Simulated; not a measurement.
# Run report: GaN, single-point calculation

- system: GaN (slab, 2 atoms in the cell)
- method: DFT PBE+D3(BJ), scalar-relativistic, plane waves, PAW, PAW set soft_1, no spin polarisation

Figures and captions count atoms from 1; the log counts them from 0 in places.

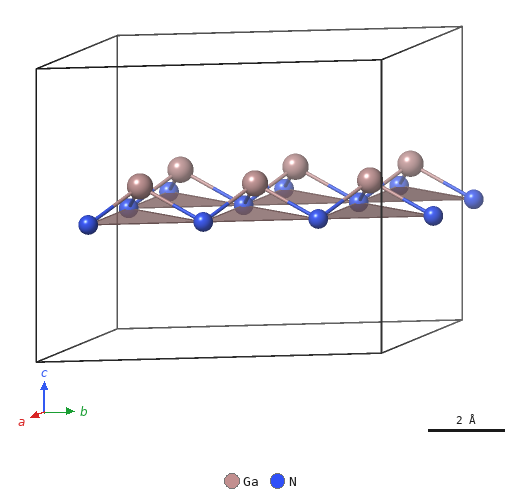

*The input geometry (polyhedral view of the 2 × 3 repeat of the cell, with the vacuum cut short, seen slightly off an axis; polyhedra are completed across the faces of the cell). An atom can appear more than once, as a periodic image.*

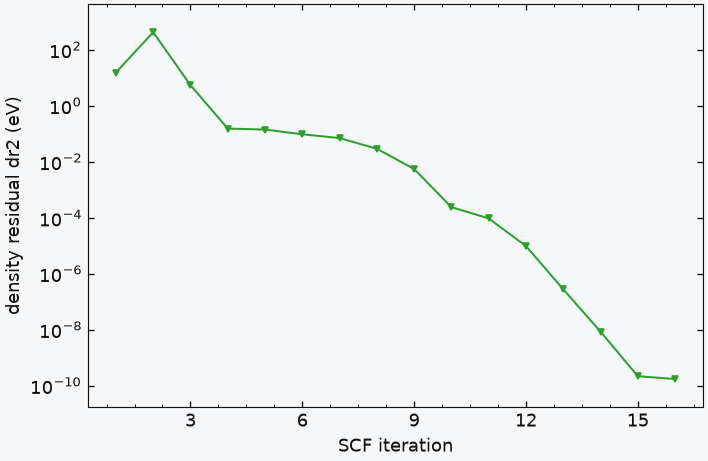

*Convergence of the self-consistent field: density residual dr2 against the SCF iteration.*

The residual comes down, with one marked jump up, by a factor of about 30, at step 2.

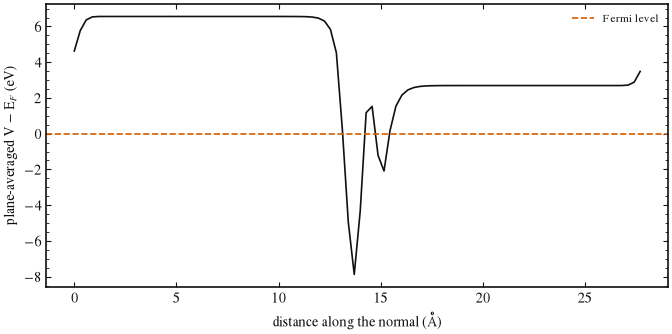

*Plane average of the electrostatic potential energy of an electron across the cell, from the Fermi level.*

The vacuum level lies 2.69 eV above the Fermi level on the upper side and 6.56 eV on the lower.

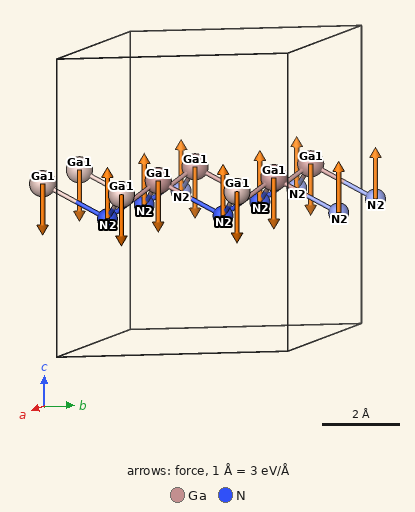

*Forces on the atoms as orange arrows (ball-and-stick view of the 2 × 2 repeat of the cell, with the vacuum cut short, seen slightly off an axis; neighbours outside the cell are drawn fainter; atoms are numbered from 1 in the order of the input).*

The largest act on Ga1 (4.13 eV/Å); N2 (4.13 eV/Å). The geometry is not a stationary point of this energy.

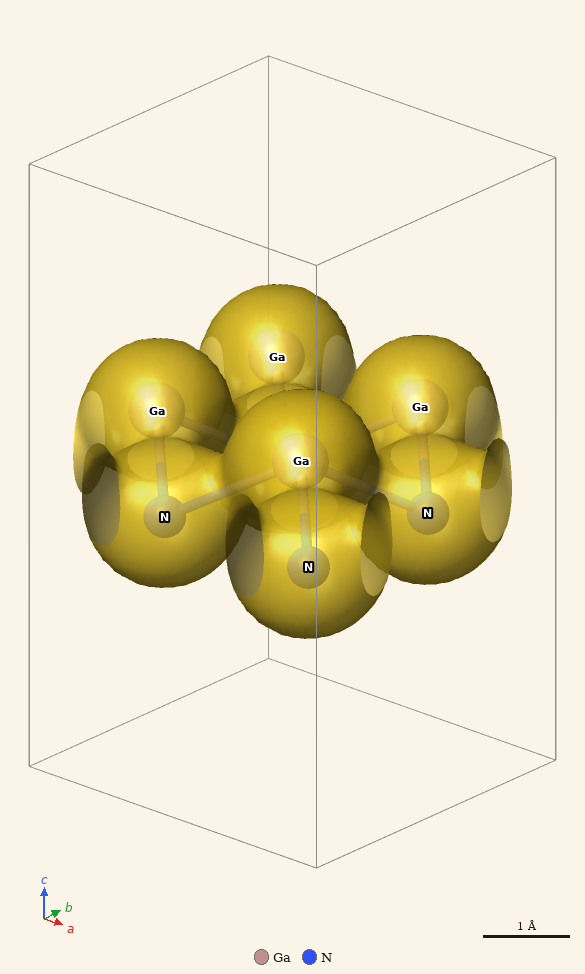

*Isosurface of the valence charge density (pseudo) at 0.5 e/Å³ (yellow), seen slightly off an axis. Sticks mark near contacts.*

At this value the density is joined into sheets; it holds about 80 % of the electrons treated as valence (semicore included). On the grid the lowest density along these lines, outside the cores, is 0.67 e/Å³ (Ga–N, 1.98 Å). The fields are those of the smooth PAW valence density.

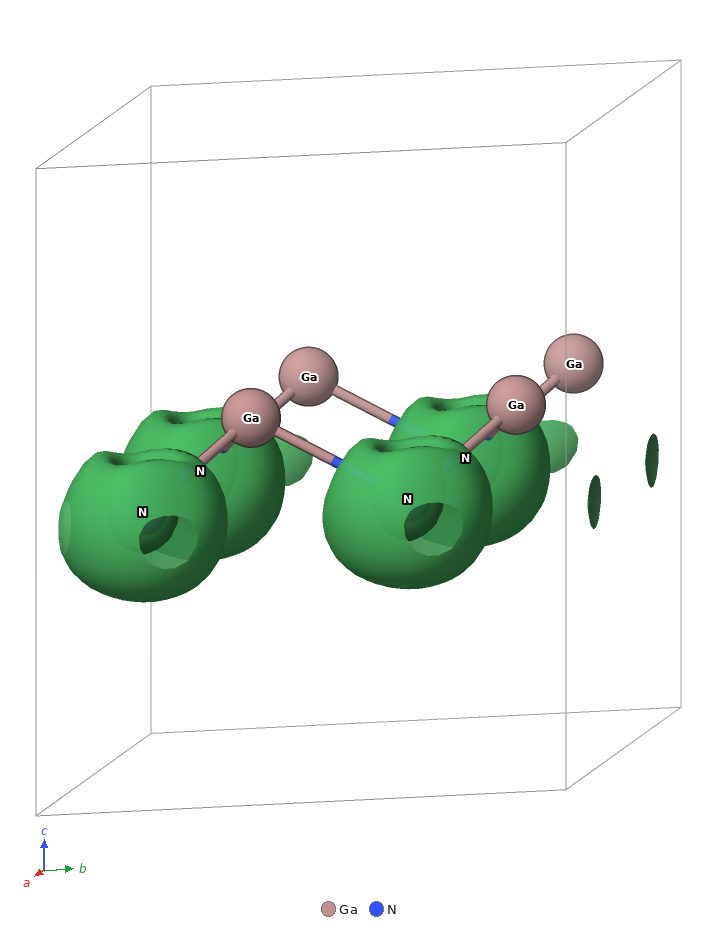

*Isosurface of the electron localisation function at 0.7 (green), seen slightly off an axis. Only the valence region is drawn (cores and ρ < 0.01 e/Å³ removed). Sticks mark near contacts.*

Values along the shortest contacts: Ga–N (1.98 Å): the ELF is about 0.45 at the midpoint.

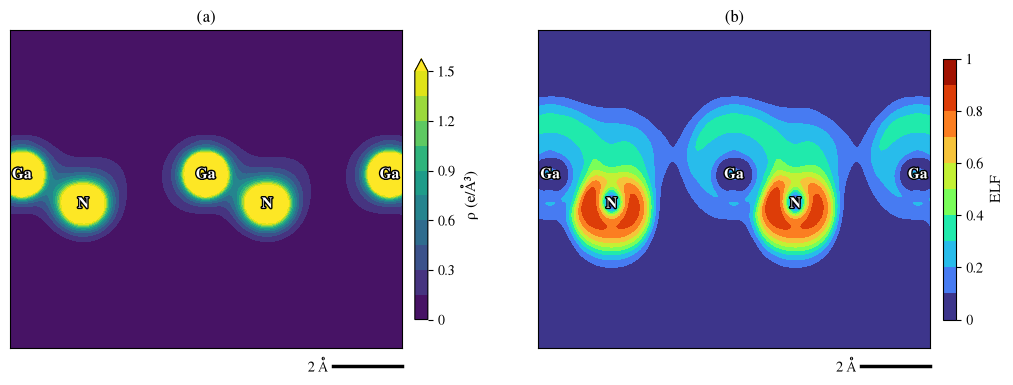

*(a) valence electron density; (b) ELF on the (110) plane of the calculation cell, a cut from vacuum to vacuum.*

The section cuts through Ga and N sites. Ga–N (1.98 Å): ρ is about 0.69 e/Å³ halfway; the ELF is about 0.45 at the midpoint. The density dies away to nearly zero in the vacuum.

The input and output of the run follow.

### Input
```yaml
crystal:
  lattice:
    - [3.09, 0.0, 0.0]
    - [-1.545, 2.6760184977, 0.0]
    - [0.0, 0.0, 28.0]
  atoms:
    - { symbol: Ga, position: [0.3333333333, 0.6666666667, 0.5153035714] }
    - { symbol: "N", position: [0.6666666667, 0.3333333333, 0.4846964286] }
  periodic: [true, true, false]
basis:
  ecutwfc: 420
kpoints:
  mp_grid: { grid: [12, 12, 1] }
hamiltonian:
  xc: pbe
  pseudopotentials: { kind: paw, paw: { folder: soft_1 } }
  dispersion: d3bj
scf:
  occupations: { method: gaussian, width: 0.02 }
output:
  forces: true
  stress: true
  eigenvalues: true
  write_density: true
  write_potential: true
  elf: true
  volumetric_format: npy
```

Run as:
```bash
dft run input.yaml --threads 1 --pin off --max-ram 3072MiB --backend cpu --events-out ev --progress --plain --runs-dir out
```

### The program's output
```
Engine: dft, aarch64-unknown-linux-gnu
Pseudopotentials: kind: paw
Pseudopotential: Ga, paw, valence charge 13, recommended cutoff 420 eV (normal), [file]
Pseudopotential: N, paw, valence charge 5, recommended cutoff 420 eV (normal), [file]
Functional definition: PBE
  parameter kappa = 0.804
  parameter beta = 0.06672455060314922
  exchange = pbe_x(kappa = kappa, mu = beta*pi^2/3)
  correlation = pbe_c(beta = beta)
Crystal: 2 atoms, lattice volume = 231.529 Å³
Basis set: ecut = 420 eV, 4485 PW (Γ), exchange–correlation on 48×48×384 points (8 copies of the dense FFT grid, shifted against one another)
Bands: 13, of which v1, the nominal top of the filled ones, is band 9 counted from 1 (8 counted from 0)
Symmetry: 6 space group operations
Space group: P3m1 (ITA 156), of the structure as read, at distance tolerance 6.1e-5 Å
k-points: 19 of 144 (time reversal used)
Non-local potential: Ga, projectors of the file, l = 0: 2, l = 1: 2, l = 2: 3, l = 3: 1
Non-local potential: N, projectors of the file, l = 0: 2, l = 1: 2, l = 2: 1
PAW form: soft (Blöchl's): semilocal exchange-correlation on the pseudo side does not see the compensation charge
PAW one-centre angular grid: Ga, 590 points (default); XC on 64 Gauss nodes
PAW one-centre angular grid: N, 110 points (default); XC on 64 Gauss nodes
Initial density: superposition of atomic densities (neutral atoms: chi_scale 0, normalization atom)
Initial wavefunctions: pseudopotential atomic-orbital guess
Functional: x = pbe(κ = 0.804, μ = 0.2195149727645171), c = pbe(β = 0.06672455060314922)
SCF iter   1: F=—  HF=-4168.501995 eV  |F-HF|=—  |Δ(HF+E_count)|=         —  Δρ=5.38e-2  dr2=1.55e1  ethr=3.10e-3  ⟨swp⟩=8.5  Hψ=1946  notcnv=0
preconditioner: auto → none  [insulator: Δε(μ)=2.470 eV  Ē_g=16.178 eV  σ=0.020 eV  W_gap=1.00  n_scr=14 (ndim 8)  ℏωp=10.4 eV  f_vac=0.807  D(μ)=0.00/eV (n_scr^D=0)  ε∞_Penn≈1.4]
SCF iter   2: F=—  HF=-4183.900779 eV  |F-HF|=—  |Δ(HF+E_count)|=    1.54e1  Δρ=1.32e-1  dr2=4.32e2  ethr=3.10e-3  ⟨swp⟩=9.0  Hψ=1185  notcnv=0  defer=5  recentre
preconditioner: auto → LDOS  [insulator: Δε(μ)=0.058 eV  Ē_g=12.753 eV  σ=0.020 eV  W_gap=0.73  n_scr=14 (ndim 8)  ℏωp=10.4 eV  f_vac=0.824  D(μ)=2.81/eV (n_scr^D=12)  ε∞_Penn≈1.7  β→1.0]
SCF iter   3: F=—  HF=-4166.748057 eV  |F-HF|=—  |Δ(HF+E_count)|=    1.72e1  Δρ=3.05e-2  dr2=5.56e0  ethr=3.10e-3  ⟨swp⟩=4.5  Hψ=988  notcnv=0  defer=5
SCF iter   4: F=—  HF=-4165.908089 eV  |F-HF|=—  |Δ(HF+E_count)|=   8.40e-1  Δρ=5.30e-3  dr2=1.56e-1  ethr=3.10e-3  ⟨swp⟩=5.2  Hψ=802  notcnv=0  defer=1
SCF iter   5: F=—  HF=-4165.877779 eV  |F-HF|=—  |Δ(HF+E_count)|=   3.03e-2  Δρ=3.00e-3  dr2=1.43e-1  ethr=8.65e-4  ⟨swp⟩=4.6  Hψ=747  notcnv=0
SCF iter   6: F=—  HF=-4165.863180 eV  |F-HF|=—  |Δ(HF+E_count)|=   1.46e-2  Δρ=1.26e-3  dr2=9.74e-2  ethr=7.96e-4  ⟨swp⟩=3.0  Hψ=500  notcnv=0
SCF iter   7: F=—  HF=-4165.850838 eV  |F-HF|=—  |Δ(HF+E_count)|=   1.23e-2  Δρ=1.09e-3  dr2=7.11e-2  ethr=5.41e-4  ⟨swp⟩=3.7  Hψ=381  notcnv=0
SCF iter   8: F=—  HF=-4165.829536 eV  |F-HF|=—  |Δ(HF+E_count)|=   2.13e-2  Δρ=7.40e-4  dr2=2.96e-2  ethr=3.95e-4  ⟨swp⟩=4.7  Hψ=562  notcnv=0
SCF iter   9: F=—  HF=-4165.818574 eV  |F-HF|=—  |Δ(HF+E_count)|=   1.10e-2  Δρ=3.85e-4  dr2=5.58e-3  ethr=1.64e-4  ⟨swp⟩=4.8  Hψ=569  notcnv=0
SCF iter  10: F=—  HF=-4165.817000 eV  |F-HF|=—  |Δ(HF+E_count)|=   1.57e-3  Δρ=1.92e-4  dr2=2.42e-4  ethr=3.10e-5  ⟨swp⟩=5.3  Hψ=545  notcnv=0
SCF iter  11: F=—  HF=-4165.817006 eV  |F-HF|=—  |Δ(HF+E_count)|=   5.98e-6  Δρ=8.60e-5  dr2=9.58e-5  ethr=1.34e-6  ⟨swp⟩=2.8  Hψ=557  notcnv=0
SCF iter  12: F=—  HF=-4165.817006 eV  |F-HF|=—  |Δ(HF+E_count)|=   6.48e-7  Δρ=3.12e-5  dr2=9.85e-6  ethr=5.32e-7  ⟨swp⟩=3.3  Hψ=334  notcnv=0  defer=1
SCF iter  13: F=—  HF=-4165.817007 eV  |F-HF|=—  |Δ(HF+E_count)|=   9.27e-7  Δρ=6.77e-6  dr2=2.82e-7  ethr=5.47e-8  ⟨swp⟩=3.4  Hψ=462  notcnv=0
iter 14 met the thresholds in force, and the SCF goes on: an eigenvalue changes by 23.10 meV, over its tolerance of 10.00 meV (output.eigenvalues, Limitations)
SCF iter  14: F=-4165.817007 eV  HF=-4165.817007 eV  |F-HF|=3.75e-8  |Δ(HF+E_count)|=   5.48e-8  Δρ=2.13e-6  dr2=8.59e-9  ethr=5.56e-10  ⟨swp⟩=18.1  Hψ=2742  notcnv=0
iter 15 met the thresholds in force, and the SCF goes on: an eigenvalue changes by 19.15 meV, over its tolerance of 10.00 meV (output.eigenvalues, Limitations)
SCF iter  15: F=-4165.817007 eV  HF=-4165.817007 eV  |F-HF|=7.55e-9  |Δ(HF+E_count)|=   3.59e-8  Δρ=2.56e-7  dr2=2.21e-10  ethr=4.77e-11  ⟨swp⟩=13.2  Hψ=2237  notcnv=0
Mixer restart at iter 15: flushing history
SCF iter  16: F=-4165.817007 eV  HF=-4165.817007 eV  |F-HF|=1.66e-10  |Δ(HF+E_count)|=   7.69e-9  Δρ=1.51e-7  dr2=1.75e-10  ethr=1.23e-12  ⟨swp⟩=11.1  Hψ=1904  notcnv=0
SCF 1 converged in 16 iterations: F = -4165.817007 eV  dr2 = 1.75e-10
  greatest PAW one-centre occupation: 0.995 electrons in one spin orbital (limit 2), on the Ga atom at site 0 (counted from 0), in its partial waves of l = 2
SCF converged after 16 iterations
an eigenvalue changed by more than its tolerance at an iteration that met the thresholds in force, so the SCF went on 2 times, its first undamped step at iteration 15: the last check found none over its tolerance
Free energy (F): -4165.817007 eV
Harris-Foulkes:  -4165.817007 eV  (|F-HF|=1.66e-10)
Internal energy: -4165.817007 eV  (E = F + TS)
E sigma→0 (E₀):  -4165.817007 eV
Fermi energy:    -4.625559 eV
--- Per-component energies (eV) ---
  E_band       = -268.984938
  E_kinetic    = 233.982238
  E_local      = -23904.729898  (includes V_loc(G=0)·N_el)
  E_nonlocal   = -56.412046
  E_hartree    = 12006.806567
  E_xc         = -120.347721
  E_vxc        = -127.989787  (∫ρ·V_xc dr)
  E_paw        = -2119.420275  (= ΣΔE_a)
  E_vpaw       = -427.449807  (= ΣTr[D̂ρ^β])
  E_aug_tail   = 0.000585  (compensation charges beyond the density's cutoff)
  E_ewald      = 9794.491788
  E_disp       = -0.188245  (pairwise vdW)
  E_smearing   = -0.000000  (= −TS)
  E_closure    = -0.000000  (closes the sum)
  Σ components = -4165.817007   (vs F -4165.817007, Δ=0.00e0)
--- Forces (eV/Å), atoms counted from 1 ---
  atom   1  Ga    -0.00000000     0.00000000    -4.12788558
  atom   2  N      0.00000000     0.00000000     4.12786971
  max |Σ_I F_I| component: 1.59e-5 eV/Å
--- 2D stress c σ (N/m, compression-positive) ---
        1.477722      -0.000000       0.000000
       -0.000000       1.477722       0.000000
        0.000000       0.000000       0.000000
  P = ½ c Tr σ = 1.4777 N/m
--- Band table (eV; the first three rows and the last of 19) ---
  k-point 0: bands = ["-19.8592", "-18.7989", "-18.7989", "-18.6519", "-18.6519", "-18.4430", "-9.7535", "-4.7189", "-4.7189", "-4.5337", "-2.0628 (-2.0773°)", "-1.3525", "-0.2790"]
  k-point 1: bands = ["-19.8304", "-18.8117", "-18.7914", "-18.6587", "-18.6475", "-18.3654", "-9.6557", "-5.2221", "-4.8194", "-4.4020", "-1.8982 (-1.9151°)", "-1.1889", "-0.0873"]
  k-point 2: bands = ["-19.7711", "-18.8221", "-18.7760", "-18.6742", "-18.6301", "-18.1439", "-9.3991", "-6.2234", "-5.0834", "-4.1889", "-1.4559 (-1.4738°)", "-0.7382", "0.4036"]
  k-point 18: bands = ["-19.7091", "-18.8259", "-18.7219", "-18.6808", "-18.5845", "-16.2652", "-9.9670", "-8.4853", "-6.0682", "-3.0770", "-0.1626", "1.4332", "4.4681"]
  ° read free of the cell's end (the report's vacuum.weakly_bound_levels)
```

### Results in brief

- outcome: converged
- electrons treated: 18
- free energy: −4165.8170 eV
- work function, top face: 2.69 eV
- work function, bottom face: 6.56 eV
- Fermi energy: −4.626 eV
- gap on the k-point mesh: 0.19 eV
- work function (upper face): 2.69 eV
- largest force (length of the vector): 4.128 eV/Å
- hardware: 1 thread of Arm Neoverse V2, 24 GiB of memory available, shared host
- wall time: 12 s
- peak memory: 0.4 GiB
